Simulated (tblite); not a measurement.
# Saddle-point search, with input and output: C₃H₄F₃NS

- system: C₃H₄F₃NS
- method: GFN2-xTB saddle search (eigenvector following) and harmonic vibrations, gas phase (tblite 0.8.0)

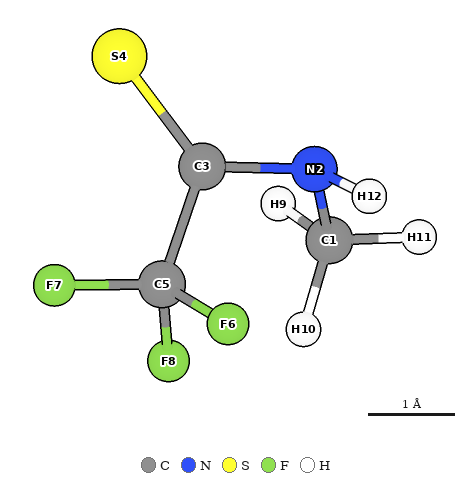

Figure 1. The starting structure (ball-and-stick view, seen at a tilt; atoms are numbered from 1 in the order of the input).

Input file
```
{"job": {"xc": "GFN2-xTB", "basis": "xTB", "kind": "saddle"}, "charge": 0, "multiplicity": 1}
C      0.177663    -0.648707    -2.015650
N     -0.391976    -0.339070    -0.703695
C      0.500266    -0.506362     0.360140
S      0.361164    -1.520657     1.612212
C      1.689393     0.442843     0.259731
F      1.285670     1.722129     0.293167
F      2.576136     0.286973     1.242300
F      2.348647     0.274123    -0.896016
H      0.449464    -1.702991    -2.029376
H      1.062275    -0.046092    -2.249024
H     -0.592054    -0.472408    -2.762150
H     -0.758406     0.610204    -0.714053
```

The first line tells a small driver script what to run in tblite; the rest is the geometry in Å.

Hardware: 1 CPU thread, shared host.

Launched with:
```bash
OMP_NUM_THREADS=1 python <driver script> task.json out
```

Log
```
step      E/eV     max force
  0    -783.15091   1.0282
  1    -783.29342   0.5643
  2    -783.34471   0.4543
  3    -783.37200   0.4361
  4    -783.38112   0.4168
  5    -783.38913   0.4958
  6    -783.40168   0.0722
  7    -783.40357   0.2578
  8    -783.40387   0.0345
  9    -783.40556   0.0889
 10    -783.40477   0.0129
 11    -783.40574   0.0162
 12    -783.40646   0.0332
 13    -783.40693   0.0342
 14    -783.40709   0.0212
 15    -783.40711   0.0041
lowest wavenumbers (cm-1): -244.4 40.5 151.7 170.2 198.3 259.9
```

Trajectory as extended XYZ (Å, eV, eV/Å), 12 frames, from step=0 to step=15
```
12
Properties=species:S:1:pos:R:3:forces:R:3 step=0 energy=-783.15091
C     0.1777   -0.6487   -2.0157   -0.0740  -0.0140  -0.2500
N    -0.3920   -0.3391   -0.7037   -0.3320  -0.3560   0.1860
C     0.5003   -0.5064    0.3601   -0.0700   0.1150   0.0500
S     0.3612   -1.5207    1.6122   -0.1010   0.2330  -0.4700
C     1.6894    0.4428    0.2597    0.2870  -0.2730   0.5050
F     1.2857    1.7221    0.2932   -0.0480   0.1400  -0.0800
F     2.5761    0.2870    1.2423    0.1260   0.0810   0.0130
F     2.3486    0.2741   -0.8960    0.8550   0.3080   0.4810
H     0.4495   -1.7030   -2.0294   -0.0080   0.0020   0.0010
H     1.0623   -0.0461   -2.2490   -0.5410  -0.2210  -0.5110
H    -0.5921   -0.4724   -2.7622   -0.0520  -0.0320   0.0160
H    -0.7584    0.6102   -0.7141   -0.0430   0.0170   0.0590
12
Properties=species:S:1:pos:R:3:forces:R:3 step=1 energy=-783.29342
C     0.1510   -0.6522   -2.0254   -0.0420  -0.0090  -0.1550
N    -0.3952   -0.3325   -0.7043   -0.1270  -0.1180   0.0700
C     0.5120   -0.4919    0.3456   -0.0200   0.0270   0.0410
S     0.3613   -1.5534    1.5508   -0.0300   0.1050  -0.2220
C     1.7162    0.4500    0.2877    0.1400  -0.1050   0.2000
F     1.3159    1.7356    0.2633    0.0130   0.0020  -0.0430
F     2.5568    0.3168    1.3116    0.0060   0.0520  -0.0480
F     2.4277    0.2518   -0.8390    0.4100   0.1690   0.3490
H     0.4629   -1.6962   -2.0216   -0.0140   0.0330  -0.0040
H     1.0065   -0.0230   -2.3019   -0.3320  -0.1500  -0.2540
H    -0.6475   -0.5238   -2.7537    0.0120  -0.0200   0.0420
H    -0.7595    0.6189   -0.7154   -0.0150   0.0120   0.0230
12
Properties=species:S:1:pos:R:3:forces:R:3 step=2 energy=-783.34471
C     0.1333   -0.6431   -2.0287   -0.0100  -0.0190  -0.1380
N    -0.3985   -0.3248   -0.7011   -0.0360  -0.0280   0.0430
C     0.5183   -0.4902    0.3393   -0.0050  -0.0100   0.0290
S     0.3731   -1.5870    1.5116   -0.0020   0.0670  -0.1420
C     1.7298    0.4466    0.3004    0.1550   0.0110   0.0700
F     1.3335    1.7350    0.1978    0.1050  -0.1790  -0.0150
F     2.5250    0.3564    1.3672   -0.1080   0.0630  -0.1830
F     2.4922    0.1942   -0.7888    0.1400   0.1660   0.3990
H     0.4905   -1.6742   -2.0152   -0.0380   0.0860  -0.0160
H     0.9569    0.0181   -2.3350   -0.2650  -0.1520  -0.1310
H    -0.6866   -0.5596   -2.7423    0.0660  -0.0160   0.0730
H    -0.7592    0.6286   -0.7077   -0.0030   0.0090   0.0130
12
Properties=species:S:1:pos:R:3:forces:R:3 step=4 energy=-783.38112
C     0.1126   -0.6190   -2.0381    0.0470  -0.0580  -0.2470
N    -0.4002   -0.3181   -0.7008   -0.0040   0.0190  -0.0150
C     0.5247   -0.4826    0.3304    0.0180   0.0080  -0.0290
S     0.3691   -1.5987    1.4797    0.0010  -0.0180   0.0240
C     1.7590    0.4296    0.3113   -0.0020   0.0010  -0.0560
F     1.4000    1.7130    0.1058   -0.0020  -0.0180  -0.0060
F     2.4735    0.3938    1.4307   -0.0050   0.0100   0.0210
F     2.5903    0.1087   -0.6996    0.0600   0.0220   0.0960
H     0.5743   -1.6158   -2.0078   -0.1470   0.3060  -0.0660
H     0.8581    0.1146   -2.4024   -0.3000  -0.2850   0.0500
H    -0.7484   -0.6425   -2.7213    0.3210   0.0190   0.2120
H    -0.8049    0.6167   -0.6902    0.0130  -0.0070   0.0160
12
Properties=species:S:1:pos:R:3:forces:R:3 step=5 energy=-783.38913
C     0.0994   -0.6081   -2.0420    0.0230   0.0400   0.0780
N    -0.4005   -0.3249   -0.6953    0.0360   0.0200   0.0330
C     0.5362   -0.4902    0.3258    0.0020  -0.0170  -0.0190
S     0.3968   -1.6216    1.4641    0.0120   0.0200  -0.0090
C     1.7671    0.4277    0.3123    0.2360   0.1300  -0.0090
F     1.4101    1.7043    0.0214    0.1640  -0.3790   0.0810
F     2.4281    0.4517    1.4784   -0.2010   0.0450  -0.4510
F     2.6528    0.0518   -0.6461   -0.2350   0.1860   0.3920
H     0.5587   -1.5917   -2.0372    0.0250  -0.0990   0.0100
H     0.8298    0.1195   -2.4043    0.0360   0.0580  -0.0310
H    -0.7525   -0.6229   -2.7109   -0.1240   0.0120  -0.0750
H    -0.8176    0.6043   -0.6688    0.0250  -0.0160   0.0010
12
Properties=species:S:1:pos:R:3:forces:R:3 step=6 energy=-783.40168
C     0.0960   -0.6028   -2.0458   -0.0140  -0.0180  -0.0350
N    -0.3937   -0.3467   -0.6907    0.0010   0.0090  -0.0060
C     0.5499   -0.5049    0.3242    0.0040  -0.0020   0.0020
S     0.4203   -1.6225    1.4768    0.0020   0.0000  -0.0060
C     1.7698    0.4284    0.3074    0.0140   0.0020   0.0070
F     1.4039    1.6823   -0.0283    0.0130  -0.0330  -0.0080
F     2.3951    0.5028    1.4802   -0.0270   0.0110  -0.0300
F     2.6844    0.0467   -0.6028    0.0010   0.0060   0.0270
H     0.5038   -1.6140   -2.0749   -0.0210   0.0690  -0.0040
H     0.8640    0.1034   -2.3830   -0.0320  -0.0260   0.0030
H    -0.7597   -0.5476   -2.7178    0.0540  -0.0080   0.0450
H    -0.8255    0.5748   -0.6478    0.0050  -0.0100   0.0050
12
Properties=species:S:1:pos:R:3:forces:R:3 step=8 energy=-783.40387
C     0.0917   -0.5959   -2.0447   -0.0030  -0.0030  -0.0110
N    -0.3954   -0.3444   -0.6879    0.0010   0.0020   0.0010
C     0.5514   -0.5087    0.3229    0.0010  -0.0020   0.0000
S     0.4285   -1.6360    1.4667    0.0040  -0.0010  -0.0050
C     1.7714    0.4242    0.3068    0.0140   0.0070   0.0010
F     1.4132    1.6702   -0.0642    0.0130  -0.0290  -0.0040
F     2.3744    0.5254    1.4893   -0.0190   0.0100  -0.0270
F     2.7020    0.0211   -0.5776   -0.0090   0.0060   0.0270
H     0.5156   -1.5989   -2.0742   -0.0080   0.0220  -0.0030
H     0.8462    0.1212   -2.3871   -0.0120  -0.0080   0.0030
H    -0.7671   -0.5566   -2.7115    0.0160   0.0010   0.0130
H    -0.8238    0.5783   -0.6410    0.0010  -0.0040   0.0030
12
Properties=species:S:1:pos:R:3:forces:R:3 step=9 energy=-783.40556
C     0.0872   -0.5874   -2.0422    0.0000   0.0010   0.0020
N    -0.3983   -0.3465   -0.6827    0.0040   0.0000   0.0040
C     0.5546   -0.5150    0.3217    0.0010  -0.0040   0.0030
S     0.4470   -1.6553    1.4544    0.0040   0.0080  -0.0110
C     1.7719    0.4213    0.3043    0.0410   0.0280   0.0020
F     1.4214    1.6544   -0.1173    0.0350  -0.0740   0.0210
F     2.3451    0.5634    1.4992   -0.0340   0.0050  -0.0820
F     2.7247   -0.0111   -0.5437   -0.0460   0.0340   0.0610
H     0.5135   -1.5884   -2.0797   -0.0010   0.0000  -0.0010
H     0.8392    0.1338   -2.3800   -0.0010   0.0020   0.0010
H    -0.7719   -0.5454   -2.7073   -0.0040   0.0030  -0.0010
H    -0.8262    0.5762   -0.6290    0.0000  -0.0020   0.0020
12
Properties=species:S:1:pos:R:3:forces:R:3 step=10 energy=-783.40477
C     0.0894   -0.5923   -2.0441   -0.0010   0.0010  -0.0040
N    -0.3964   -0.3441   -0.6861   -0.0010   0.0000   0.0010
C     0.5526   -0.5110    0.3221    0.0010  -0.0010  -0.0010
S     0.4345   -1.6434    1.4611    0.0030  -0.0050  -0.0010
C     1.7722    0.4224    0.3063   -0.0030  -0.0040  -0.0010
F     1.4187    1.6626   -0.0845   -0.0020   0.0030  -0.0120
F     2.3623    0.5396    1.4931   -0.0030   0.0080   0.0090
F     2.7116    0.0080   -0.5623    0.0090  -0.0090   0.0020
H     0.5189   -1.5923   -2.0751   -0.0030   0.0070  -0.0020
H     0.8390    0.1291   -2.3873   -0.0040  -0.0020   0.0030
H    -0.7706   -0.5576   -2.7089    0.0040   0.0030   0.0040
H    -0.8239    0.5789   -0.6366   -0.0010  -0.0010   0.0030
12
Properties=species:S:1:pos:R:3:forces:R:3 step=12 energy=-783.40646
C     0.0842   -0.5833   -2.0417   -0.0010   0.0000   0.0000
N    -0.3991   -0.3483   -0.6803    0.0010   0.0000   0.0010
C     0.5572   -0.5184    0.3205    0.0010  -0.0020   0.0010
S     0.4569   -1.6641    1.4481    0.0020   0.0020  -0.0040
C     1.7730    0.4200    0.3034    0.0150   0.0100   0.0010
F     1.4281    1.6441   -0.1437    0.0130  -0.0260   0.0050
F     2.3283    0.5841    1.5028   -0.0140   0.0030  -0.0300
F     2.7377   -0.0251   -0.5221   -0.0150   0.0110   0.0230
H     0.5103   -1.5843   -2.0843   -0.0020   0.0020  -0.0010
H     0.8359    0.1395   -2.3772   -0.0010   0.0000   0.0010
H    -0.7760   -0.5380   -2.7053    0.0010   0.0020   0.0020
H    -0.8281    0.5736   -0.6225    0.0000  -0.0020   0.0010
12
Properties=species:S:1:pos:R:3:forces:R:3 step=13 energy=-783.40693
C     0.0814   -0.5792   -2.0407   -0.0010  -0.0010  -0.0010
N    -0.4000   -0.3516   -0.6775    0.0010   0.0000   0.0010
C     0.5602   -0.5223    0.3194    0.0010  -0.0010   0.0010
S     0.4693   -1.6737    1.4420    0.0010   0.0020  -0.0030
C     1.7735    0.4193    0.3018    0.0160   0.0100   0.0020
F     1.4330    1.6341   -0.1730    0.0130  -0.0260   0.0090
F     2.3102    0.6076    1.5065   -0.0120   0.0000  -0.0320
F     2.7514   -0.0391   -0.5004   -0.0170   0.0130   0.0210
H     0.5013   -1.5825   -2.0908   -0.0020   0.0030  -0.0010
H     0.8375    0.1416   -2.3708   -0.0020  -0.0010   0.0000
H    -0.7785   -0.5234   -2.7040    0.0020   0.0010   0.0030
H    -0.8312    0.5690   -0.6149    0.0000  -0.0010   0.0010
12
Properties=species:S:1:pos:R:3:forces:R:3 step=15 energy=-783.40711
C     0.0784   -0.5755   -2.0405    0.0000   0.0000   0.0000
N    -0.4003   -0.3545   -0.6753    0.0000   0.0000   0.0000
C     0.5634   -0.5258    0.3181    0.0000   0.0000   0.0000
S     0.4798   -1.6814    1.4368    0.0000   0.0000   0.0000
C     1.7747    0.4186    0.3007    0.0020   0.0010   0.0000
F     1.4392    1.6243   -0.1981    0.0010  -0.0030   0.0010
F     2.2932    0.6282    1.5094   -0.0010   0.0000  -0.0040
F     2.7645   -0.0504   -0.4790   -0.0020   0.0020   0.0030
H     0.4938   -1.5803   -2.0973    0.0000   0.0000   0.0000
H     0.8373    0.1439   -2.3670    0.0000   0.0010   0.0000
H    -0.7818   -0.5116   -2.7022   -0.0010   0.0000   0.0000
H    -0.8340    0.5645   -0.6080    0.0000   0.0000   0.0000
```

Summary

| quantity | value |
| --- | --- |
| outcome | converged |
| total energy | −783.4071 eV |
| point group | C1 |
| wall time | 2.7 s |
| peak memory | 0.19 GiB |

Hardware used: one thread of Arm Neoverse V1. The machine was shared with other jobs.
